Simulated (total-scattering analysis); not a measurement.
# Amorphous GaN under pressure

Here are two simulated samples of amorphous GaN at 300 K that differ in pressure. The method: classical molecular dynamics, Stillinger-Weber Ga-N potential (Bere and Serra, Philos. Mag. 86, 2159 (2006)). Each curve is an average over some 8 ps. Each sample was melted from a random start and cooled at 100 K/ps.

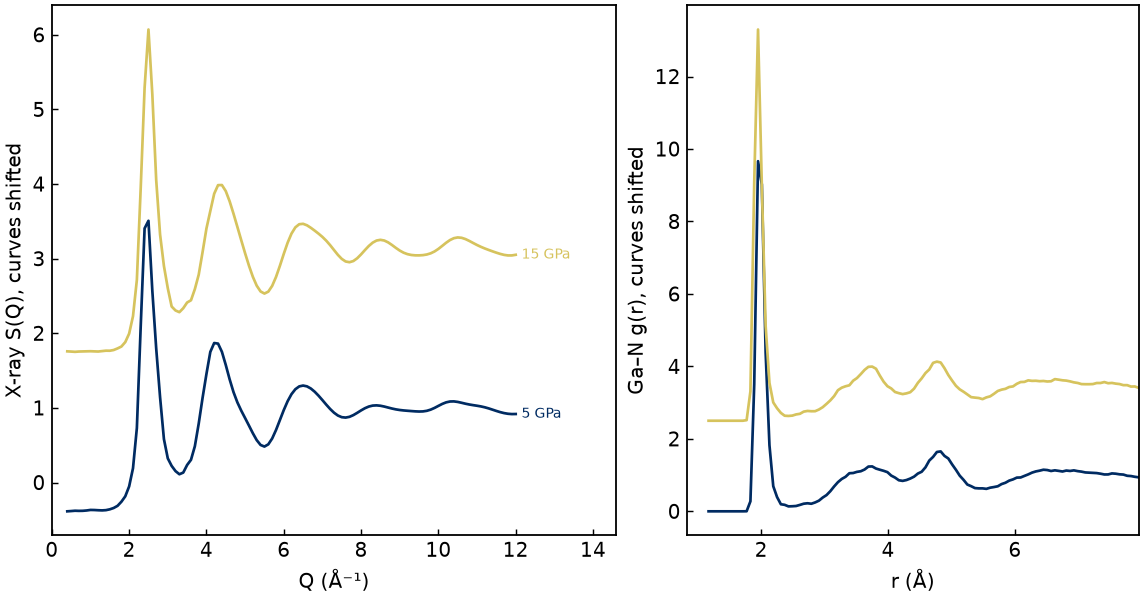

| pressure (GPa) | density (g/cm³) | highest peak of S(Q) (Å⁻¹) | S there | Ga–N distance (Å) | N around Ga up to 2.5 Å |
| --- | --- | --- | --- | --- | --- |
| 5 | 5.97 | 2.46 | 3.64 | 1.98 | 4.0 |
| 15 | 6.24 | 2.50 | 3.93 | 1.95 | 4.0 |

From 5 GPa to 15 GPa the density rises by 5 %. The highest peak of S(Q) moves out from 2.46 to 2.50 Å⁻¹, since distances shrink. If all of them shrank alike, it would move by a third of the gain in density, to 2.49 Å⁻¹. S(Q) may fall below zero in this (Faber–Ziman) form, because a smooth part from the difference between the atoms, ⟨f²⟩ − ⟨f⟩², is taken off first.

Measured cost of this study's runs, whether or not they are used above (LAMMPS, GaN, 600 atoms), all on 1 thread of Arm Neoverse V2, shared host:

| run | wall time |
| --- | --- |
| dynamics of 69179 steps in all | 77 s |
| dynamics of 69200 steps in all | 84 s |
